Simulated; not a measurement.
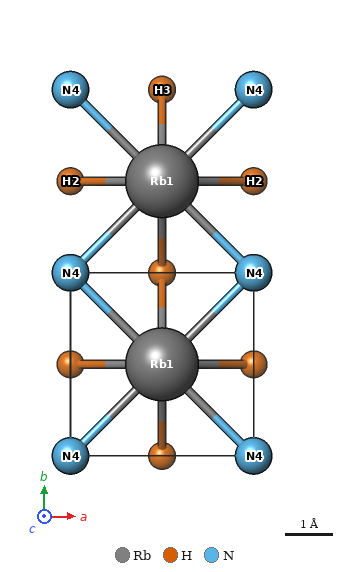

Crystalline RbH2N (built on the ZnCu2Ni type), before the relaxation. A ball-and-stick model of the cell of the calculation, repeated 1 × 2 × 1 with one cell outlined, seen along the c axis.

Case: ZnCu2Ni type (P4/mmm, No. 123).

Level of theory: DFT PBE, scalar-relativistic, plane waves, PAW.

Input file:
```yaml
crystal:
  lattice:
    - [3.9097506227, 0.0, 0.0]
    - [0.0, 3.9097506227, 0.0]
    - [0.0, 0.0, 3.9097506227]
  atoms:
    - { symbol: Rb, position: [0.5, 0.5, 0.0] }
    - { symbol: H, position: [0.0, 0.5, 0.5], spin: -0.51 }
    - { symbol: H, position: [0.5, 0.0, 0.5], spin: -0.51 }
    - { symbol: "N", position: [0.0, 0.0, 0.0], spin: 2.15 }
basis:
  ecutwfc: 420
kpoints:
  mp_grid: { grid: [12, 12, 12] }
hamiltonian:
  xc: pbe
scf:
  occupations: { method: gaussian, width: 0.1 }
output:
  forces: true
  stress: true
  eigenvalues: true
  populations: true
magnetization:
  spin_polarized: true
relax:
  adjacent_minimum: "off"
  f_tol: 0.01
  max_steps: 80
  cell: { stress_tol: 0.05 }
```

Launched with:
```bash
dft run input.yaml --threads 1 --pin off --max-ram 2560MiB --backend cpu --events-out ev --progress --plain --runs-dir out
```

### What does the optimiser find from here?

After 7 accepted moves (9 points after the start) the energy has fallen by 62.6 meV per atom. All forces vanish by symmetry, so only the cell relaxes. The pressure goes from 4.10 to 0.01 GPa. At 2 points the geometry stayed and the basis and grid were re-selected for the new cell (energy shift of 10.6 meV per atom at most each time). No atom moves by more than 0.005 Å relative to the cell. The drawn cell changes as follows: a = b 3.910 → 4.420 Å (+13.1 %), c 3.910 → 3.846 Å (−1.6 %); the volume changes by +25.7 %. Among the contacts that change: Rb1–N4 2.765 → 3.125 Å, Rb1–H2 2.765 → 2.930 Å. Among the angles between lasting bonds that change: Rb1–H3–Rb1 90.0° → 82.1°, Rb1–H3–Rb1 90.0° → 97.9°. The space group stays P4/mmm (No. 123).

The structure at the end:

```
CELL_PARAMETERS angstrom
4.42011 0.00000 0.00000
0.00000 4.42011 0.00000
0.00000 0.00000 3.84649
ATOMIC_POSITIONS crystal
Rb 0.50000 0.50000 0.00000
H 0.00000 0.50000 0.50000
H 0.50000 0.00000 0.50000
N 0.00000 0.00000 0.00000
```

After the run, drawn alike:

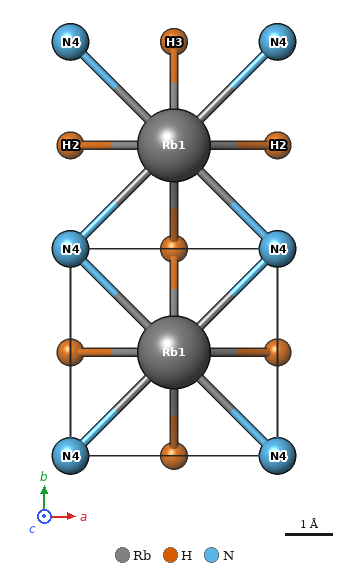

Timing: the PBE cell relaxation behind this (4 atoms in its input) took 4.3 min (wall time) on one thread of Arm Neoverse V1, with a peak memory of 0.63 GiB. The host was shared, so the time is rough. The program was a development build.
